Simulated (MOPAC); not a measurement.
# CH5FSSiSn (SMILES F[SiH2][SnH]1[CH2][S]1) at PM3

Aim: the vertical ionisation energy of CH5FSSiSn at PM3, from 2 runs. 

The results are computed with MOPAC 23.2.5.

15 further runs of the same task are left out: 15 set aside as unsound or not needed.

## (1) The molecule

The species is CH5FSSiSn (10 atoms), meant as a singlet with charge 0. As SMILES, `F[SiH2][SnH]1[CH2][S]1`. The shape was relaxed beforehand at PM3. This is one conformer, not always the lowest.

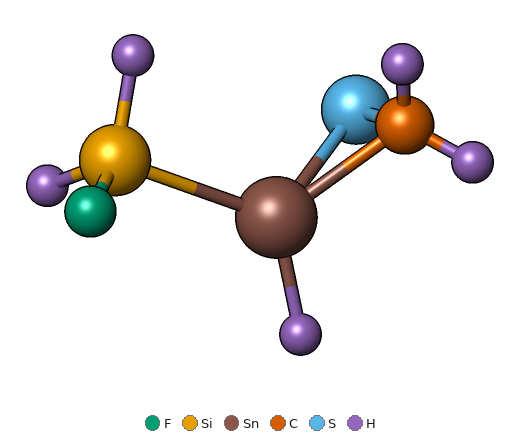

Viewed from a chosen angle; fluorine teal, silicon amber, tin brown, carbon orange, sulfur blue, hydrogen purple.

## (2) Vibrational wavenumbers at PM3

Input file ch5fssisn.mop:

```
SINGLET FORCE CHARGE=0 THERMO(298,398,100) PM3 AUX(PRECISION=6) THREADS=1
frequencies of CH5FSSiSn
F[SiH2][SnH]1[CH2][S]1
F     -2.361335 1    -0.758460 1     2.095759 1
Si    -1.480556 1    -1.291413 1     0.889053 1
Sn     0.702101 1     0.099800 1     0.531602 1
C      0.963010 1     1.452322 1    -1.209794 1
S      1.808007 1    -0.033100 1    -1.725862 1
H     -0.905038 1    -2.650525 1     1.145403 1
H     -2.154522 1    -1.134114 1    -0.439170 1
H      1.810913 1     0.386659 1     1.787213 1
H      0.040806 1     1.718231 1    -1.727239 1
H      1.564505 1     2.342005 1    -1.021761 1
```

On the command line:

```sh
$ mopac ch5fssisn.mop
```

ch5fssisn.out:

```text
MOPAC v23.2.5
PM3 CALCULATION RESULTS
[...]
           Empirical Formula: C H5 F Si Sn S  =    10 atoms
      MOLECULAR POINT GROUP   :   C1
[...]
 DIPOLE           X         Y         Z       TOTAL
 POINT-CHG.    -1.511    -4.074    -0.363     4.360
 HYBRID         0.063     2.083    -0.325     2.109
 SUM           -1.448    -1.991    -0.688     2.556
          GRADIENT NORM =   0.06289
[...]
         ENERGY IS NOT MEANINGFULL. ZERO POINT ENERGY PRINTED
[...]
 FREQUENCY           -12.91         F  1 -- Si 2         +26.5% (-99.9%)      0.0%
[...]
 FREQUENCY            57.27         Si 2 -- Sn 3         +22.4% (360.2%)      6.7%
[...]
 FREQUENCY          1935.73         Si 2 -- H  6         +55.1% ( 73.8%)     98.1%
[...]
 FREQUENCY          2247.84         Sn 3 -- H  8        +100.0% (100.0%)    100.0%
[...]
 FREQUENCY          3114.20         C  4 -- H  9         +50.0% ( 72.9%)     97.0%
[...]
 FREQUENCY          3148.39         C  4 -- H 10         +50.7% ( 70.3%)     97.2%
[...]
   TEMP. (K)   PARTITION FUNCTION   H.O.F.    ENTHALPY  HEAT CAPACITY ENTROPY
                                   KCAL/MOL   CAL/MOLE    CAL/K/MOL  CAL/K/MOL
 298.00  VIB.     0.1280D+04                  3606.5475    22.1915    26.3195
         ROT.     0.5148D+06                   888.2803     2.9808    29.1156
         INT.     0.6587D+09                  4494.8278    25.1723    55.4351
         TRA.     0.3045D+28                  1480.4672     4.9680    41.9959
         TOT.                      -40.612    5975.2950    30.1403    97.4310
 298.00  VIB.     0.1280D+04                  3606.5475    22.1915    26.3195
         ROT.     0.5148D+06                   888.2803     2.9808    29.1156
[...]
           FORCE CONSTANT IN CARTESIAN COORDINATES (Millidynes/A)
    ATOM   CHEMICAL       X               Y               Z
   NUMBER   SYMBOL  FORCE CONSTANT  FORCE CONSTANT  FORCE CONSTANT
      1       F        5.855911        0.245767        0.362313
      2      Si        6.763981        2.145365        3.574565
      3      Sn        2.088857        2.805083        2.623101
      4       C        2.697118        7.314122        6.185090
      5       S        3.331972        0.666214        1.360946
      6       H        0.628517        0.425500        1.588217
      7       H        0.632010        0.449402        1.564854
      8       H        0.305831        1.461627        1.437946
      9       H        0.650135        1.759459        4.094992
     10       H        0.526466        5.320148        0.659581
[...]
 * JOB ENDED NORMALLY *
[...]
```

Run time: 0.18 s. Hardware: 1 thread of Arm Neoverse V2, shared host.

## (3) The doublet cation: a single-point energy at PM3

ch5fssisn.mop, as its differences from that of step 2:

```diff
@@ -1,4 +1,4 @@
-SINGLET FORCE CHARGE=0 THERMO(298,398,100) PM3 AUX(PRECISION=6) THREADS=1
-frequencies of CH5FSSiSn
-F[SiH2][SnH]1[CH2][S]1
+DISP UHF 1SCF CHARGE=1 PM3 AUX(PRECISION=6) T=10M THREADS=1
+CH5FSSiSn
+
 F     -2.361335 1    -0.758460 1     2.095759 1
```

On the command line:

```sh
$ mopac ch5fssisn.mop
```

ch5fssisn.out:

```text
MOPAC v23.2.5
PM3 CALCULATION RESULTS
[...]
           Empirical Formula: C H5 F Si Sn S  =    10 atoms
      MOLECULAR POINT GROUP   :   C1
[...]
     SCF FIELD WAS ACHIEVED
[...]
                              SUM =        150.34545 KCAL/MOL = FINAL HEAT OF FORMATION
          TOTAL ENERGY            =       -967.96075 EV
          ELECTRONIC ENERGY       =      -2559.94049 EV
          CORE-CORE REPULSION     =       1591.97974 EV
          COSMO AREA              =        161.16 SQUARE ANGSTROMS
          COSMO VOLUME            =        162.95 CUBIC ANGSTROMS
          IONIZATION POTENTIAL    =         14.149676 EV
          ALPHA SOMO LUMO (EV)    =        -14.439 -7.604
          BETA  SOMO LUMO (EV)    =        -14.150 -7.463
          NO. OF ALPHA ELECTRONS  =         15
          NO. OF BETA  ELECTRONS  =         14
          MOLECULAR WEIGHT        =        214.8844         POINT GROUP:  C1
[...]
                             CARTESIAN COORDINATES
   1    F       -2.361335000    -0.758460000     2.095759000
   2   Si       -1.480556000    -1.291413000     0.889053000
   3   Sn        0.702101000     0.099800000     0.531602000
   4    C        0.963010000     1.452322000    -1.209794000
   5    S        1.808007000    -0.033100000    -1.725862000
   6    H       -0.905038000    -2.650525000     1.145403000
   7    H       -2.154522000    -1.134114000    -0.439170000
   8    H        1.810913000     0.386659000     1.787213000
   9    H        0.040806000     1.718231000    -1.727239000
  10    H        1.564505000     2.342005000    -1.021761000
           Empirical Formula: C H5 F Si Sn S  =    10 atoms
[...]
              NET ATOMIC CHARGES AND DIPOLE CONTRIBUTIONS
  ATOM NO.   TYPE          CHARGE      No. of ELECS.   s-Pop       p-Pop
    1          F          -0.221974        7.2220     1.58352     5.63846
    2         Si           1.014398        2.9856     0.91257     2.07304
    3         Sn          -0.121379        4.1214     1.37124     2.75014
    4          C          -0.322471        4.3225     1.21883     3.10364
    5          S           0.467207        5.5328     1.92792     3.60488
    6          H          -0.079425        1.0794     1.07943
    7          H          -0.092568        1.0926     1.09257
    8          H           0.048985        0.9510     0.95101
    9          H           0.153969        0.8460     0.84603
   10          H           0.153258        0.8467     0.84674
 DIPOLE           X         Y         Z       TOTAL
 POINT-CHG.    -1.121    -2.777    -3.354     4.496
 HYBRID         1.725     2.277    -0.019     2.857
 SUM            0.603    -0.500    -3.373     3.463
[...]
                    (S**2)  =    0.957891
[...]
 * JOB ENDED NORMALLY *
[...]
```

It took 0.04 s on 1 thread of Arm Neoverse V2, shared host.

## (4) Outcome

At PM3:

| quantity | value |
| --- | --- |
| run 2, PM3: heat of formation | -40.6 kcal/mol |
| run 2, PM3: lowest harmonic wavenumber | 13i cm⁻¹ (imaginary) |
| run 2, PM3: highest harmonic wavenumber | 3148 cm⁻¹ |
| doublet cation: total energy | -35.57190 Eh |
| doublet cation: HOMO energy (over α and β) | -14.15 eV |
| doublet cation: LUMO energy (over α and β) | -7.60 eV |
| doublet cation: heat of formation | 150.3 kcal/mol |
| doublet cation: ⟨S²⟩ | 0.958 |
| vertical ionisation energy (to the doublet cation) | 8.281 eV |

In words: Removing an electron at fixed nuclei costs 8.28 eV (799 kJ/mol). 1 mode is imaginary (lowest 13i cm⁻¹); so small a value may be numerical noise or a very soft motion. ⟨S²⟩ (doublet cation) is 0.96 where a pure doublet has 0.75: the reference is spin-contaminated.
